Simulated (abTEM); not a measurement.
# Simulated microscope pictures of Sr₃BiN along [001]

Sr₃BiN (space group Pm3̄m, No. 221); a = 5.259 Å. Multislice simulation (abTEM) with 100 keV electrons focused to a probe of 21 mrad half-angle, through 32 Å of crystal along [001], with the atoms at rest. The potential is that of free atoms plus the change by bonding from a density by PBE in GPAW (a 550 eV cutoff and 5 × 5 × 5 k-points). The annular bright-field detector collects from 10 to 21 mrad.

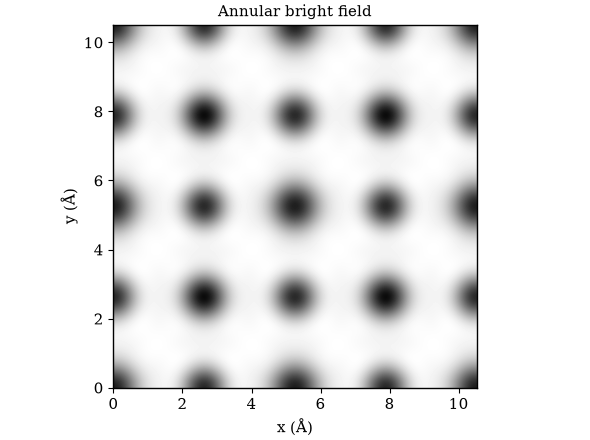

In the annular bright field atoms are dark: the Sr/N column lies about 66 % under the open gap, Bi about 60 % and Sr about 58 %. The Bi column, the heaviest one, isn't the darkest, so darkness doesn't rank the columns by weight here. In the length of one repeat the Sr/N column holds two atoms and the Bi column one.

Whether Sr₃BiN takes this structure at room conditions isn't tested here.

Run time: 9.1 s on 1 thread of Intel Xeon at 2.60GHz (Ice Lake), shared host (abTEM, STEM image, Sr3BiN).
